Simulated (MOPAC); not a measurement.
# One shape, several levels: BiH2F (SMILES [H][Bi]([H])[F])

Wanted: a comparison of 3 runs (AM1, PM6, PM7) of BiH2F. 

Program for the calculation: MOPAC 23.2.5.

5 further runs of the same task are left out: 5 that didn't finish.

## (1) The molecule

The species is BiH2F (4 atoms), meant as a singlet with charge 0. SMILES: `[H][Bi]([H])[F]`. Geometry: a GFN2-xTB relaxation, a rough one for these elements and not checked as a minimum.

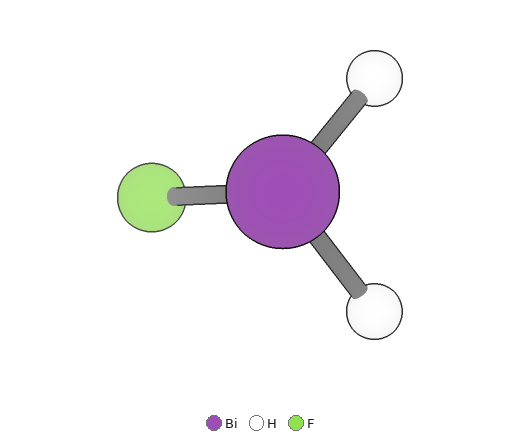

The structure, seen from a chosen angle (bismuth purple, hydrogen white, fluorine green).

## (2) Energy and forces at AM1 (run 1)

Input file calc.mop:

```
AM1 DISP GRADIENTS BONDS 1SCF AUX(PRECISION=6) THREADS=1
gradient of BiFH2

Bi 0.030400 1 0.066290 1 0.814470 1
H 1.463220 1 0.046060 1 -0.222010 1
H -0.640490 1 1.312350 1 -0.245560 1
F -0.853130 1 -1.424700 1 -0.346900 1
```

Run with:

```bash
$ mopac calc.mop
```

calc.out:

```text
MOPAC v23.2.5
AM1 CALCULATION RESULTS
[...]
           Empirical Formula: H2 Bi F  =     4 atoms
      MOLECULAR POINT GROUP   :   Cs
[...]
     SCF FIELD WAS ACHIEVED
[...]
                              SUM =        150.59927 KCAL/MOL = FINAL HEAT OF FORMATION
          TOTAL ENERGY            =       -633.02310 EV
          ELECTRONIC ENERGY       =       -987.01396 EV
          CORE-CORE REPULSION     =        353.99086 EV
          COSMO AREA              =         97.41 SQUARE ANGSTROMS
          COSMO VOLUME            =         86.93 CUBIC ANGSTROMS
          GRADIENT NORM           =        213.32511          =       106.66256 PER ATOM
          IONIZATION POTENTIAL    =         10.476238 EV
          HOMO LUMO ENERGIES (EV) =        -10.476 -3.604
          NO. OF FILLED LEVELS    =          7
          MOLECULAR WEIGHT        =        229.9946         POINT GROUP:  Cs
[...]
                             CARTESIAN COORDINATES
   1   Bi        0.030400000     0.066290000     0.814470000
   2    H        1.463220000     0.046060000    -0.222010000
   3    H       -0.640490000     1.312350000    -0.245560000
   4    F       -0.853130000    -1.424700000    -0.346900000
           Empirical Formula: H2 Bi F  =     4 atoms
      MOLECULAR POINT GROUP   :   Cs
[...]
              NET ATOMIC CHARGES AND DIPOLE CONTRIBUTIONS
  ATOM NO.   TYPE          CHARGE      No. of ELECS.   s-Pop       p-Pop
    1         Bi           1.249774        3.7502     1.99909     1.75113
    2          H          -0.243340        1.2433     1.24334
    3          H          -0.243914        1.2439     1.24391
    4          F          -0.762520        7.7625     1.97229     5.79023
 DIPOLE           X         Y         Z       TOTAL
 POINT-CHG.     2.347     4.025     6.707     8.166
 HYBRID        -0.042    -0.071    -0.072     0.110
 SUM            2.305     3.953     6.635     8.060
[...]
 * JOB ENDED NORMALLY *
[...]
```

Wall time 0.02 s (1 thread of Arm Neoverse V1, shared host).

## (3) Energy and forces at PM6 (run 2)

Input file calc.mop:

```
PM6 1SCF BONDS GRADIENTS DISP AUX(PRECISION=6) THREADS=1
BiH2F, PM6

Bi     0.030400 1     0.066290 1     0.814470 1
H      1.463220 1     0.046060 1    -0.222010 1
H     -0.640490 1     1.312350 1    -0.245560 1
F     -0.853130 1    -1.424700 1    -0.346900 1
```

Run with:

```bash
$ mopac calc.mop
```

calc.out:

```text
MOPAC v23.2.5
PM6 CALCULATION RESULTS
[...]
           Empirical Formula: H2 Bi F  =     4 atoms
      MOLECULAR POINT GROUP   :   Cs
[...]
     SCF FIELD WAS ACHIEVED
[...]
                              SUM =        -12.82061 KCAL/MOL = FINAL HEAT OF FORMATION
          TOTAL ENERGY            =       -624.83414 EV
          ELECTRONIC ENERGY       =       -950.24040 EV
          CORE-CORE REPULSION     =        325.40625 EV
          COSMO AREA              =         97.41 SQUARE ANGSTROMS
          COSMO VOLUME            =         86.93 CUBIC ANGSTROMS
          GRADIENT NORM           =        102.65524          =       51.32762 PER ATOM
          IONIZATION POTENTIAL    =         10.361667 EV
          HOMO LUMO ENERGIES (EV) =        -10.362 -0.237
          NO. OF FILLED LEVELS    =          7
          MOLECULAR WEIGHT        =        229.9946         POINT GROUP:  Cs
[...]
                             CARTESIAN COORDINATES
   1   Bi        0.030400000     0.066290000     0.814470000
   2    H        1.463220000     0.046060000    -0.222010000
   3    H       -0.640490000     1.312350000    -0.245560000
   4    F       -0.853130000    -1.424700000    -0.346900000
           Empirical Formula: H2 Bi F  =     4 atoms
      MOLECULAR POINT GROUP   :   Cs
[...]
              NET ATOMIC CHARGES AND DIPOLE CONTRIBUTIONS
  ATOM NO.   TYPE          CHARGE      No. of ELECS.   s-Pop       p-Pop
    1         Bi           0.562648        4.4374     1.78150     2.65586
    2          H           0.029107        0.9709     0.97089
    3          H           0.029062        0.9709     0.97094
    4          F          -0.620817        7.6208     1.96220     5.65862
 DIPOLE           X         Y         Z       TOTAL
 POINT-CHG.     2.741     4.617     3.170     6.236
 HYBRID         0.194     0.300    -1.201     1.253
 SUM            2.935     4.917     1.970     6.055
[...]
 * JOB ENDED NORMALLY *
[...]
```

Wall time 0.02 s (1 thread of Arm Neoverse V1, shared host).

## (4) Energy and forces at PM7 (run 3)

Input file job.mop:

```
PM7 1SCF DISP GRADIENTS BONDS AUX(PRECISION=9) THREADS=1
BiH2F, PM7

Bi 0.030400 1 0.066290 1 0.814470 1
H 1.463220 1 0.046060 1 -0.222010 1
H -0.640490 1 1.312350 1 -0.245560 1
F -0.853130 1 -1.424700 1 -0.346900 1
```

Run with:

```bash
$ mopac job.mop
```

job.out:

```text
MOPAC v23.2.5
PM7 CALCULATION RESULTS
[...]
           Empirical Formula: H2 Bi F  =     4 atoms
      MOLECULAR POINT GROUP   :   Cs
[...]
     SCF FIELD WAS ACHIEVED
[...]
                              SUM =        -21.84843 KCAL/MOL = FINAL HEAT OF FORMATION
          TOTAL ENERGY            =       -611.86074 EV
          ELECTRONIC ENERGY       =       -890.66055 EV
          CORE-CORE REPULSION     =        278.79982 EV
          COSMO AREA              =         97.41 SQUARE ANGSTROMS
          COSMO VOLUME            =         86.93 CUBIC ANGSTROMS
          GRADIENT NORM           =         68.46910          =       34.23455 PER ATOM
          IONIZATION POTENTIAL    =         10.519631 EV
          HOMO LUMO ENERGIES (EV) =        -10.520 -0.110
          NO. OF FILLED LEVELS    =          7
          MOLECULAR WEIGHT        =        229.9946         POINT GROUP:  Cs
[...]
                             CARTESIAN COORDINATES
   1   Bi        0.030400000     0.066290000     0.814470000
   2    H        1.463220000     0.046060000    -0.222010000
   3    H       -0.640490000     1.312350000    -0.245560000
   4    F       -0.853130000    -1.424700000    -0.346900000
           Empirical Formula: H2 Bi F  =     4 atoms
      MOLECULAR POINT GROUP   :   Cs
[...]
              NET ATOMIC CHARGES AND DIPOLE CONTRIBUTIONS
  ATOM NO.   TYPE          CHARGE      No. of ELECS.   s-Pop       p-Pop       d-Pop
    1         Bi           0.390095        4.6099     1.93851     2.65085     0.02054
    2          H           0.116638        0.8834     0.88336
    3          H           0.116581        0.8834     0.88342
    4          F          -0.623314        7.6233     1.96866     5.65465
 DIPOLE           X         Y         Z       TOTAL
 POINT-CHG.     3.072     5.150     2.303     6.424
 HYBRID        -0.060    -0.090     0.507     0.518
 SUM            3.012     5.060     2.809     6.525
[...]
 * JOB ENDED NORMALLY *
[...]
```

Wall time 0.18 s (1 thread of Arm Neoverse V1, shared host).

## (5) The series

```csv
run,level,heat of formation (kcal/mol),dipole moment (D),HOMO energy (eV),LUMO energy (eV),wall time
1,AM1,150.60,8.06,-10.48,-3.60,0.02 s
2,PM6,-12.82,6.06,-10.36,-0.24,0.02 s
3,PM7,-21.85,6.52,-10.52,-0.11,0.18 s
```

## (6) Outcome

| quantity | value |
| --- | --- |
| run 3: total energy | -22.48547 Eh |
| run 3: dipole moment | 6.52 D |
| run 3: HOMO energy | -10.52 eV |
| run 3: LUMO energy | -0.11 eV |
| run 3: HOMO–LUMO gap | 10.41 eV |
| run 3: dispersion energy | -0.06 kJ/mol |
| run 3: heat of formation at this unrelaxed shape | -21.8 kcal/mol |
| run 3: largest force on an atom | 2.241 eV/Å |

**Reading.** The dipole moment (its size) runs from 6.06 D (PM6) to 8.06 D (AM1). The HOMO–LUMO gap runs from 6.87 eV (AM1) to 10.41 eV (PM7). Force-field and semi-empirical energies have zeros of their own, so their totals don't compare. All runs together took 0.22 s, the longest 0.18 s.
